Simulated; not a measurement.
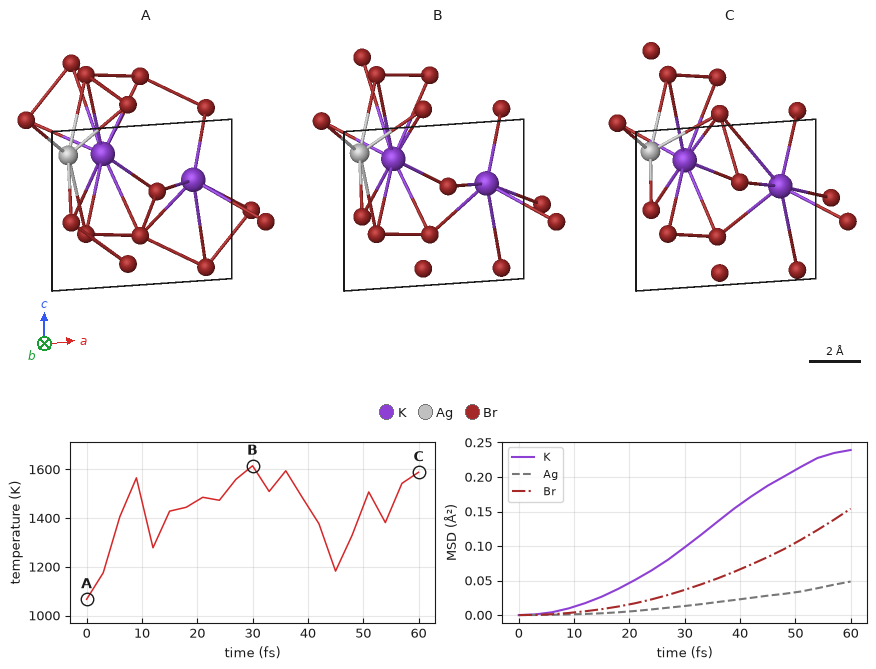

First-principles dynamics of an amorphous cell of composition K$_{2}$AgBr$_{6}$ (9 atoms in the cell), 60 fs long. Frames (A at 0 fs, B at 30 fs, C at 60 fs) and the history of the run. A ball-and-stick model of the simulation cell, seen along the b axis. Bonds to atoms that aren't drawn are left out.

Method: DFT, PAW plane waves, PBE. Set-up: plane-wave cutoff 420 eV; k-point mesh 2 × 2 × 3; cold smearing 0.15 eV; Langevin thermostat (NVT); set temperature 1200 K; time step 3 fs.

Q: Describe the run.

A: In the second half of the run the atoms are, in the root-mean-square, this far from where they began (common drift taken out): K 0.42 Å, Br 0.30 Å, Ag 0.17 Å. The run lasts only 60 fs, too short to tell vibration from diffusion. Over the second half the temperature averages 1465 K (spread ±127 K). The potential energy is still drifting at the end, so the run hasn't reached equilibrium. The potential energy in the second half lies on average 125 meV per atom below the first frame.

Limits of the set-up: the cell has an odd number of electrons but was run without spin polarisation; the k-point mesh is coarse for a cell with partly filled bands; the periodic images lie only 6.3 Å apart, so the values are limited by the cell's size.

The run behind this (9 atoms in its input) took 3 min of wall time on 2 threads (processor not recorded). The command was `dft run input.yaml --threads 2 --pin off --max-ram 2560MiB --backend cpu --events-out ev --progress --plain --runs-dir out`. The program was a development build.
